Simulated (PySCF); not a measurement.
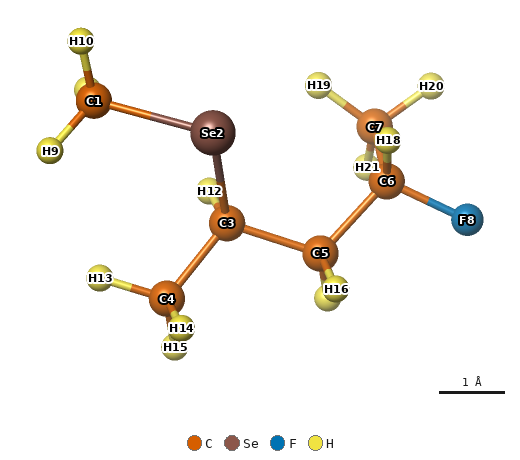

*The structure as given in the input (ball-and-stick view, seen at a tilt; atoms are numbered from 1 in the order of the input).*

Bond lengths as drawn: C–C 1.52 to 1.53 Å, C–F 1.39 Å, C–H 1.09 to 1.10 Å and C–Se 1.95 to 2.00 Å.

# NMR shielding calculation, with input and output: C₆H₁₃FSe

The run: NMR shielding calculation of C₆H₁₃FSe, SMILES C[Se][C@H](C)C[C@H](C)F. Method and program: GIAO OPBE/def2-SVP NMR shielding, non-relativistic, gas phase (PySCF 2.14.0).

The geometry comes from this level: GFN2-xTB. Figures and captions count atoms from 1; the log counts them from 0 in places.

The program's output
```
coarse grid: 75848 points
cycle   1  E = -2737.7697215830  dE = -5.606e-01  |g| = 6.501e-01  |ddm| = 4.599e+00
cycle   2  E = -2737.6657719123  dE =  1.039e-01  |g| = 9.798e-01  |ddm| = 2.134e+00
cycle   3  E = -2737.8651933416  dE = -1.994e-01  |g| = 1.228e-01  |ddm| = 1.358e+00
cycle   4  E = -2737.8685502664  dE = -3.357e-03  |g| = 3.993e-02  |ddm| = 2.035e-01
cycle   5  E = -2737.8688839536  dE = -3.337e-04  |g| = 6.243e-03  |ddm| = 4.333e-02
cycle   6  E = -2737.8688919244  dE = -7.971e-06  |g| = 3.614e-03  |ddm| = 1.420e-02
cycle   7  E = -2737.8688951405  dE = -3.216e-06  |g| = 1.069e-03  |ddm| = 5.540e-03
final grid: 161768 points
cycle   8  E = -2737.8689518169  dE =  2.705e-07  |g| = 2.019e-03  |ddm| = 9.382e-03
cycle   9  E = -2737.8689480864  dE =  3.731e-06  |g| = 4.185e-03  |ddm| = 7.426e-03
cycle  10  E = -2737.8689529254  dE = -4.839e-06  |g| = 1.870e-04  |ddm| = 5.102e-03
cycle  11  E = -2737.8689529345  dE = -9.143e-09  |g| = 3.467e-05  |ddm| = 2.854e-04
cycle  12  E = -2737.8689529347  dE = -2.215e-10  |g| = 1.301e-05  |ddm| = 5.071e-05
```

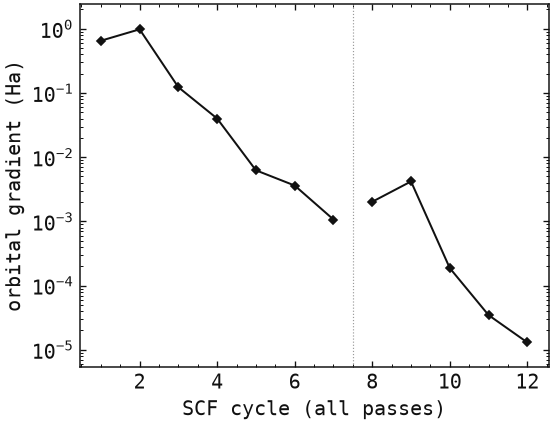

*Convergence of the self-consistent field: orbital gradient against the SCF cycle. The dotted line marks the change from a coarse to the final integration grid.*

The first 7 cycles use a coarse grid, the final grid takes over at cycle 8, and the field converges after 12 cycles in all.

```
converged SCF energy = -2737.8689529347

GIAO shielding tensors (ppm)
atom      isotropic    diamagn.    paramagn.     s11        s22        s33       span
  0 C      180.692     248.495     -67.803    164.628    178.360    199.088     34.460
  1 Se    1645.137    3001.983   -1356.845   1370.704   1467.372   2097.335    726.631
  2 C      149.998     251.840    -101.842    128.808    149.152    172.034     43.226
  3 C      171.936     246.654     -74.718    152.963    169.006    193.839     40.876
  4 C      152.168     249.094     -96.925    130.516    151.821    174.168     43.653
  5 C      106.800     249.724    -142.923     67.882     89.645    162.874     94.992
  6 C      175.664     248.590     -72.926    165.751    166.935    194.307     28.556
  7 F      381.151     461.142     -79.990    349.715    392.740    400.998     51.283
  8 H       29.529      30.432      -0.903     23.464     27.485     37.639     14.175
  9 H       30.226      29.276       0.949     24.530     26.719     39.428     14.898
 10 H       30.217      31.895      -1.678     24.494     27.920     38.239     13.745
 11 H       29.138      36.518      -7.380     26.295     27.529     33.591      7.295
 12 H       30.214      31.989      -1.775     24.383     30.212     36.046     11.663
 13 H       30.643      31.205      -0.562     27.179     28.512     36.239      9.060
 14 H       30.556      30.770      -0.214     25.591     27.862     38.215     12.624
 15 H       29.761      32.784      -3.023     26.106     29.691     33.486      7.380
 16 H       30.048      32.911      -2.863     25.875     29.297     34.973      9.097
 17 H       26.760      32.803      -6.043     22.107     26.478     31.694      9.587
 18 H       30.238      32.955      -2.717     24.778     31.755     34.181      9.403
 19 H       30.375      27.724       2.651     26.721     27.426     36.979     10.258
 20 H       30.907      31.223      -0.316     27.252     29.504     35.966      8.714
```

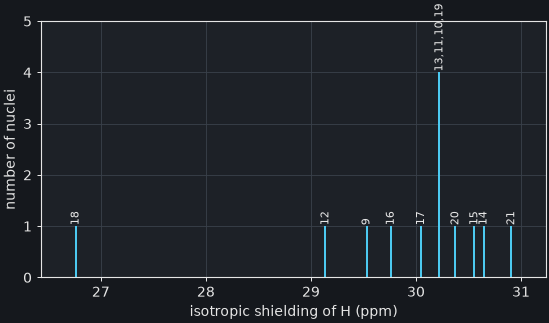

*Isotropic shieldings of the hydrogen nuclei in this fixed geometry, labelled by atom number; shielding grows to the right, so chemical shift grows to the left.*

The least shielded is H18 (26.8 ppm), the most shielded H21 (30.9 ppm).

This output came from the following input.

The input
```
{"job": {"xc": "OPBE", "basis": "def2-SVP", "kind": "nmr", "pop": false}, "charge": 0, "multiplicity": 1}
C      2.678342    -1.255816     0.654766
Se     1.220550    -0.160216     1.356480
C      0.369318     0.322413    -0.391752
C      1.314308     1.168699    -1.227816
C     -0.942125     1.056716    -0.152321
C     -1.924040     0.328755     0.764063
C     -2.327344    -1.051995     0.275649
F     -3.062054     1.115239     0.856509
H      3.436042    -0.626744     0.195313
H      3.107602    -1.787810     1.499581
H      2.274808    -1.964801    -0.064364
H      0.185048    -0.635902    -0.888132
H      2.239448     0.636603    -1.437191
H      1.555040     2.095000    -0.709796
H      0.845286     1.417472    -2.178714
H     -0.735208     2.036987     0.285996
H     -1.431834     1.220997    -1.116877
H     -1.522265     0.271684     1.786607
H     -1.498164    -1.742469     0.397735
H     -3.167948    -1.411286     0.864186
H     -2.623730    -1.016583    -0.770395
```

The first line tells a small driver script what to run in PySCF; the rest is the geometry in Å.

Command:
```bash
OMP_NUM_THREADS=1 python <driver script> task.json out
```

Summary

| quantity | value |
| --- | --- |
| outcome | converged |
| total energy | −2737.868953 hartree |
| HOMO | −4.89 eV |
| LUMO | −0.25 eV |
| dipole moment | 2.70 D |
| isotropic shielding, C | 106.8 to 180.7 ppm |
| isotropic shielding, Se | 1645.1 ppm |
| isotropic shielding, F | 381.2 ppm |
| isotropic shielding, H | 26.8 to 30.9 ppm |
| hardware | 1 CPU thread, shared host |
| wall time | 37 s |
| peak memory | 0.78 GiB |

Notes

Spin–orbit coupling is left out, which matters for the heavy atoms.

Hardware used: one thread of Arm Neoverse V2. The machine was shared with other jobs.
